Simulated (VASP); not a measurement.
## CoO: the band gap up a ladder of functionals

Wanted: bands and gap of CoO from one functional after another. The levels: LDA, PBEsol, PBE, r2SCAN, TB-mBJ, BLYP, SCAN, HSE06 and HSEsol. The start is a cell from a database of measured crystal structures.

Calculated with VASP 6.6.1; PBE, DFT+U (Co d 4 eV), spin-polarised from a ferromagnetic start (one magnetic atom a cell); plane waves and PAW (Co, O), in the first sound run; inputs show where later runs differ.

## Step 1: The starting structure

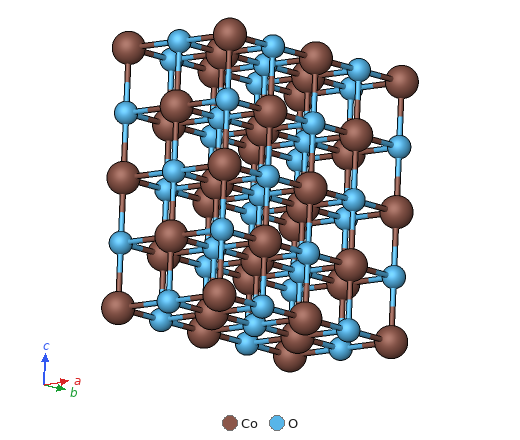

The starting structure, seen from a free direction (cobalt brown, oxygen blue). 1×2×2 cells are drawn. This picture shows the conventional cell, with its axes. Some periodic images of atoms are drawn too.

Coordinates:

```xyz
2
Lattice="0.0000 2.1315 2.1315 2.1315 0.0000 2.1315 2.1315 2.1315 0.0000" Properties=species:S:1:pos:R:3 pbc="T T T"
Co    0.0000    0.0000    0.0000
O     2.1315    2.1315    2.1315
```

## Step 2: Magnetic order: ferromagnetic

The properties of a magnet depend on its order, so a few collinear patterns are compared first on the cell as listed, beginning with all moments parallel. PBE, the usual starting point, adds the gradient of the density. A Hubbard U penalises fractional filling of the localised shell, which semilocal functionals favour.

INCAR reads:

```
SYSTEM = CoO
PREC = Accurate
ENCUT = 520
EDIFF = 1E-06
NELM = 100
ISMEAR = -1
SIGMA = 0.05
LREAL = .FALSE.
ALGO = Normal
GGA = PE
NBANDS = 16
ISPIN = 2
MAGMOM = 2 0
LDAU = .TRUE.
LDAUTYPE = 2
LDAUL = 2 -1
LDAUU = 4 0
LDAUJ = 0 0
LDAUPRINT = 1
LASPH = .TRUE.
LMAXMIX = 4
LORBIT = 11
LWAVE = .FALSE.
LCHARG = .FALSE.
KPAR = 4
ISIF = 2
```

POSCAR reads:

```
CoO
1.0
    0.0000000000      2.1315000000      2.1315000000
    2.1315000000      0.0000000000      2.1315000000
    2.1315000000      2.1315000000      0.0000000000
Co O
1 1
Direct
    0.0000000000      0.0000000000      0.0000000000
    0.5000000000      0.5000000000      0.5000000000
```

KPOINTS reads:

```
Automatic mesh
0
Gamma
9 9 9
0 0 0
```

The projector-augmented-wave data sets are Co and O (PBE family, release 64).

The run is started by

```
mpirun -np 4 vasp_std
```

The log of the run:

```text
[banner, memory and clock lines left out]
running    4 mpi-ranks, on    1 nodes
 distrk:  each k-point on    1 cores,    4 groups
 distr:  one band on    1 cores,    1 groups

 POSCAR found type information on POSCAR CoO
 POSCAR found :  2 types and       2 ions
 LDA part: xc-table for (Slater+PW92), standard interpolation
 POSCAR, INCAR and KPOINTS ok, starting setup
 FFT: planning ... GRIDC
 FFT: planning ... GRID_SOFT
 FFT: planning ... GRID
 WAVECAR not read
 entering main loop
       N       E                     dE             d eps       ncg     rms          rms(c)
DAV:   1     0.752802373041E+02    0.75280E+02   -0.67525E+03  2280   0.108E+03
DAV:   2    -0.808297545483E+01   -0.83363E+02   -0.71944E+02  2424   0.230E+02
DAV:   3    -0.122562150682E+02   -0.41732E+01   -0.41229E+01  2792   0.569E+01
DAV:   4    -0.122977890364E+02   -0.41574E-01   -0.41563E-01  2752   0.543E+00
DAV:   5    -0.122987469005E+02   -0.95786E-03   -0.95785E-03  2880   0.814E-01    0.169E+01
DAV:   6    -0.110785866194E+02    0.12202E+01   -0.14743E+01  2936   0.686E+01    0.185E+01
DAV:   7    -0.109159227736E+02    0.16266E+00   -0.23979E+00  2584   0.351E+01    0.843E+00
DAV:   8    -0.109630085382E+02   -0.47086E-01   -0.18730E-01  2592   0.545E+00    0.487E+00
DAV:   9    -0.109798395442E+02   -0.16831E-01   -0.77465E-02  3384   0.464E+00    0.765E-01
DAV:  10    -0.109784053598E+02    0.14342E-02   -0.15444E-02  2792   0.290E+00    0.147E-01
DAV:  11    -0.109786937140E+02   -0.28835E-03   -0.21625E-03  3040   0.625E-01    0.904E-02
DAV:  12    -0.109788083334E+02   -0.11462E-03   -0.24686E-04  2880   0.259E-01    0.348E-02
DAV:  13    -0.109788714410E+02   -0.63108E-04   -0.79999E-05  2848   0.112E-01    0.236E-02
DAV:  14    -0.109788693268E+02    0.21142E-05   -0.13017E-05  3248   0.684E-02    0.687E-03
DAV:  15    -0.109788689373E+02    0.38942E-06   -0.20870E-06  1968   0.154E-02
   1 F= -.10978869E+02 E0= -.10960199E+02  d E =-.373401E-01  mag=     2.9988
```

The job ended after 5 s (4 MPI ranks of Intel Xeon 6975P-C (Granite Rapids), shared host; peak memory 0.55 GiB; 16 s of CPU time).

The logs omit lines about the potential files and the build; timing stands in the text.

Parts of OUTCAR (step 2):

```text
ion  position               nearest neighbor table
   1  0.000  0.000  0.000-   2 2.13   2 2.13   2 2.13   2 2.13   2 2.13   2 2.13
   2  0.500  0.500  0.500-   1 2.13   1 2.13   1 2.13   1 2.13   1 2.13   1 2.13

  LATTYP: Found a face centered cubic cell.
 ALAT       =     4.2630000000

 Subroutine GETGRP returns: Found 48 space group operations
 (whereof 48 operations were pure point group operations)

The static configuration has the point symmetry O_h .

 Found     35 irreducible k-points:

   k-points           NKPTS =     35   k-points in BZ     NKDIM =     35   number of bands    NBANDS=     16

   dimension x,y,z NGX =    24 NGY =   24 NGZ =   24
   dimension x,y,z NGXF=    48 NGYF=   48 NGZF=   48

   ENCUT  =  520.0 eV  38.22 Ry    6.18 a.u.   5.60  5.60  5.60*2*pi/ulx,y,z

   NELECT =      15.0000    total number of electrons

 k-points in reciprocal lattice and weights: Automatic mesh
   0.00000000  0.00000000  0.00000000       0.001
   0.11111111  0.00000000  0.00000000       0.011
   0.22222222  0.00000000  0.00000000       0.011
   0.33333333  0.00000000  0.00000000       0.011
   0.44444444  0.00000000  0.00000000       0.011
   0.11111111  0.11111111  0.00000000       0.008
   0.22222222  0.11111111  0.00000000       0.033
   0.33333333  0.11111111  0.00000000       0.033
   0.44444444  0.11111111  0.00000000       0.033
[...]
-0.33333333  0.44444444  0.11111111       0.033
  -0.33333333  0.44444444  0.22222222       0.033

atom =   1  type =  1  l = 2

 onsite density matrix

spin component  1

  0.9702  0.0000  0.0000  0.0000 -0.0000
  0.0000  0.9702 -0.0000 -0.0000  0.0000
  0.0000 -0.0000  1.0145  0.0000  0.0000
  0.0000 -0.0000  0.0000  0.9702  0.0000
 -0.0000  0.0000  0.0000  0.0000  1.0145

spin component  2

  0.6584  0.0000 -0.0000 -0.0000  0.0000
  0.0000  0.6584  0.0000  0.0000  0.0000
 -0.0000  0.0000  0.1267  0.0000 -0.0000
 -0.0000  0.0000  0.0000  0.6584 -0.0000
  0.0000  0.0000 -0.0000 -0.0000  0.1267

 occupancies and eigenvectors

  o =  0.1267  v =  0.0000  0.0000  0.0000  0.0000  0.0000  0.0000 -0.0000  0.0079 -0.0000  1.0000      0.0000  0.0000  0.0000  0.0000  0.0000  0.0000  0.0000  0.0000  0.0000  0.0000
  o =  0.1267  v =  0.0000  0.0000  0.0000  0.0000  0.0000  0.0000 -0.0000  1.0000  0.0000 -0.0079      0.0000  0.0000  0.0000  0.0000  0.0000  0.0000  0.0000  0.0000  0.0000  0.0000
  o =  0.6584  v =  0.0000  0.0000  0.0000  0.0000  0.0000  1.0000  0.0000  0.0000  0.0000  0.0000      0.0000  0.0000  0.0000  0.0000  0.0000  0.0000  0.0000  0.0000  0.0000  0.0000
  o =  0.6584  v =  0.0000  0.0000  0.0000  0.0000  0.0000  0.0000  0.6041  0.0000 -0.7969 -0.0000      0.0000  0.0000  0.0000  0.0000  0.0000  0.0000  0.0000  0.0000  0.0000  0.0000
  o =  0.6584  v =  0.0000  0.0000  0.0000  0.0000  0.0000  0.0000  0.7969  0.0000  0.6041 -0.0000      0.0000  0.0000  0.0000  0.0000  0.0000  0.0000  0.0000  0.0000  0.0000  0.0000
  o =  0.9702  v =  0.0000  0.9825  0.0000  0.1861  0.0000  0.0000  0.0000  0.0000  0.0000  0.0000      0.0000  0.0000  0.0000  0.0000  0.0000  0.0000  0.0000  0.0000  0.0000  0.0000
  o =  0.9702  v =  0.0000 -0.1861  0.0000  0.9825 -0.0000  0.0000  0.0000  0.0000  0.0000  0.0000      0.0000  0.0000  0.0000  0.0000  0.0000  0.0000  0.0000  0.0000  0.0000  0.0000
  o =  0.9702  v =  1.0000  0.0000  0.0000  0.0000  0.0000  0.0000  0.0000  0.0000  0.0000  0.0000      0.0000  0.0000  0.0000  0.0000  0.0000  0.0000  0.0000  0.0000  0.0000  0.0000
  o =  1.0145  v =  0.0000 -0.0000  0.9999 -0.0000 -0.0138  0.0000  0.0000  0.0000  0.0000  0.0000      0.0000  0.0000  0.0000  0.0000  0.0000  0.0000  0.0000  0.0000  0.0000  0.0000
  o =  1.0145  v =  0.0000 -0.0000  0.0138  0.0000  0.9999  0.0000  0.0000  0.0000  0.0000  0.0000      0.0000  0.0000  0.0000  0.0000  0.0000  0.0000  0.0000  0.0000  0.0000  0.0000

 average (electrostatic) potential at core
       1 -81.3116       2 -67.8184

 E-fermi :   7.2279

 spin component 1
 k-point     1 :       0.0000    0.0000    0.0000
  band No.  band energies     occupation
    ...
      5       2.8738      1.00000
      6       2.8738      1.00000
      7       4.9786      1.00000
      8       4.9786      1.00000
      9       4.9786      1.00000
     10       8.9327      0.00000
     11      24.7898      0.00000
     12      24.8649      0.00000
     13      24.8649      0.00000
     14      24.8649      0.00000
    ...

 k-point     2 :       0.1111    0.0000    0.0000
  band No.  band energies     occupation
    ...
      5       2.9152      1.00000
      6       2.9152      1.00000
      7       4.4807      1.00000
      8       5.3388      1.00000
      9       5.3388      1.00000
     10       9.7731      0.00000
     11      22.0793      0.00000
     12      24.6610      0.00000
     13      24.6611      0.00000
     14      26.8042      0.00000
    ...

 k-point     3 :       0.2222    0.0000    0.0000
  band No.  band energies     occupation
    ...
      5       3.0905      1.00000
      6       3.0905      1.00000
      7       4.1592      1.00000
      8       6.0317      1.00000
      9       6.0317      1.00000
     10      11.2873      0.00000
     11      19.6434      0.00000
     12      23.5575      0.00000
     13      23.5575      0.00000
     14      27.1575      0.00000
    ...

 k-point     4 :       0.3333    0.0000    0.0000
  band No.  band energies     occupation
    ...
      5       3.3119      1.00000
      6       3.3120      1.00000
      7       4.2764      1.00000
      8       6.6539      0.99999
      9       6.6539      0.99999
     10      12.4961      0.00000
     11      17.9583      0.00000
     12      22.2025      0.00000
     13      22.2025      0.00000
     14      27.2683      0.00000
    ...

 k-point     5 :       0.4444    0.0000    0.0000
  band No.  band energies     occupation
    ...
      5       3.4625      1.00000
      6       3.4626      1.00000
      7       4.4480      1.00000
      8       7.0134      0.98647
      9       7.0135      0.98647
     10      12.9616      0.00000
     11      17.2916      0.00000
     12      21.3939      0.00000
     13      21.3939      0.00000
     14      27.4997      0.00000
    ...

 k-point     6 :       0.1111    0.1111    0.0000
  band No.  band energies     occupation
    ...
      5       2.8037      1.00000
      6       2.8037      1.00000
      7       4.9456      1.00000
      8       5.0509      1.00000
      9       5.0509      1.00000
     10      10.0848      0.00000
     11      22.1621      0.00000
     12      24.1915      0.00000
     13      24.1915      0.00000
     14      25.4038      0.00000
    ...

  Total       -0.2420980     -0.2420980     -0.2420980      0.0000000      0.0000000      0.0000000
  in kB      -20.0269974    -20.0269974    -20.0269974      0.0000000      0.0000000      0.0000000
  external PRESSURE =     -20.0269974 kB  Pullay stress =       0.0000000 kB

  energy-cutoff  :      520.00
  volume of cell :       19.37
      direct lattice vectors                 reciprocal lattice vectors
     0.000000000  2.131500000  2.131500000    -0.234576589  0.234576589  0.234576589
     2.131500000  0.000000000  2.131500000     0.234576589 -0.234576589  0.234576589
     2.131500000  2.131500000  0.000000000     0.234576589  0.234576589 -0.234576589

 POSITION                                       TOTAL-FORCE (eV/Angst)
 -----------------------------------------------------------------------------------
      0.00000      0.00000      0.00000         0.000000     -0.000000      0.000000
      2.13150      2.13150      2.13150        -0.000000      0.000000     -0.000000
 -----------------------------------------------------------------------------------
    total drift:                                0.000000     -0.000000     -0.000000

  FREE ENERGIE OF THE ION-ELECTRON SYSTEM (eV)
  ---------------------------------------------------
  free  energy   TOTEN  =       -10.9788689373 eV

  energy  without entropy=      -10.9415288389  energy(sigma->0) =      -10.96019889

 total charge
# of ion       s       p       d       tot
------------------------------------------
    1        0.297   0.361   7.144   7.801
    2        1.552   3.448   0.000   5.000
--------------------------------------------------
tot          1.849   3.809   7.144  12.802

 magnetization (x)
# of ion       s       p       d       tot
------------------------------------------
    1        0.021   0.018   2.709   2.748
    2        0.022   0.223   0.000   0.245
--------------------------------------------------
tot          0.043   0.241   2.709   2.993

[... 6 further parts left out ...]
```

The k-mesh is coarse for a metal. At this level the cell is under a tension of 2.0 GPa, so at these settings it is away from equilibrium.

Numbers from this step:

```
SCF cycles                                        : 15
electrons                                         : 15
bands                                             : 16
irreducible k-points                              : 35
symmetry operations                               : 48
free energy (TOTEN)                               : -10.98 eV
energy at zero smearing                           : -10.96 eV
Fermi energy                                      : 7.228 eV
pressure                                          : -2.003 GPa
moment of the cell, from the last line of the log : 2.999 μB
metallic                                          : yes
```

Spin moment in the PAW sphere by atom:

```csv
atom,spin moment in the PAW sphere (μB)
Co1,2.75
O2,0.24
```

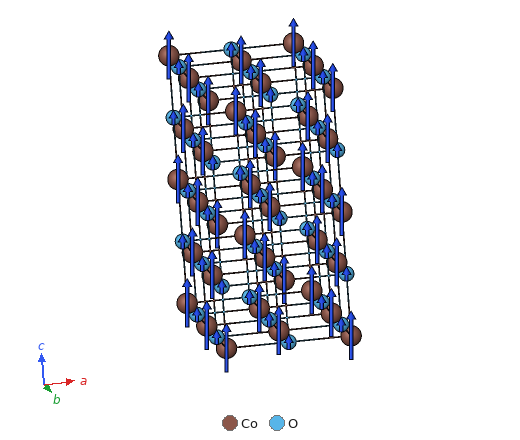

Spin moment in the PAW sphere as arrows, the longest 2.75 μB. Up and down stand for the sign. Arrows give size and sign along the axis of quantisation, drawn up and down the page. Each arrow also spans its atom, so small moments look longer than they are. 1×2×2 conventional cells are drawn. Some periodic images of atoms are drawn too.

The run ends ferromagnetic with a largest moment of 2.75 μB, and the mesh shows no gap.

(Continued in part 2 of 7.)

[Lines on the potential files, build, host, timing and source positions are cut from VASP's logs without a mark.]

[Logs are printed without paths, hosts, clocks, repeated set-up lines and the standing remarks that a program may print on its own settings, such as how far it seeks lower states.]

[Hosts, paths, dates, database ids (printed as entryN), source tags and the programs' standing remarks are cut or masked in the printed files.]

[A measured line is paired with the nearest computed mode of its activity, which favours agreement.]

[In band tables of VASP the shares of atoms and orbitals are scaled to a sum of 1 inside the atoms' spheres.]
